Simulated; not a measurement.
# Which band structure is which?

P and Sb in single layers of one structure, both calculated with the LDA functional. They differ in one element alone, P and Sb, which stand in one column of the periodic table. Each panel has its zero at its own valence-band top.

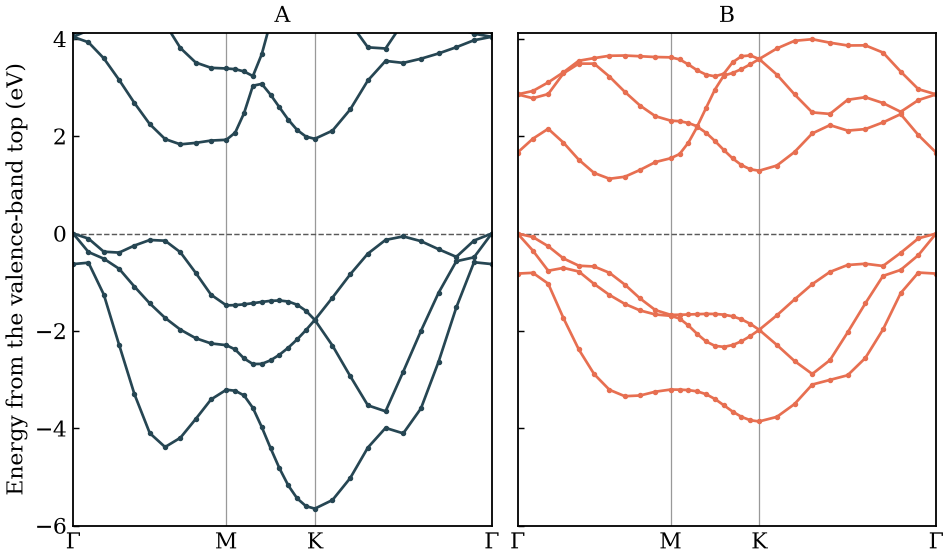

**Which panel shows which compound? The gap falls down the column in these runs.**

A is P and B is Sb.

```
compound  a (Å)  gap on the path (eV)      kind  valence top                               conduction bottom
       P   3.21                  1.83  indirect            Γ  between M and Γ (about 30 % of the way from M)
      Sb   4.02                  1.12  indirect            Γ  between M and Γ (about 40 % of the way from M)
```

Both gaps are indirect on this path. Spin–orbit coupling is left out, which matters most for the heaviest of them.

Measured cost of the runs behind these results (SCF and bands, LDA, 2 atoms, cutoff 420 eV), on shared hosts:

| formula | k-mesh | hardware | wall time |
| --- | --- | --- | --- |
| P | 12×12×1 | 12 threads of Arm Neoverse N1 | 14 s |
| Sb | 6×6×1 | 12 threads of Intel Xeon 6975P-C (Granite Rapids) | 9.6 s |
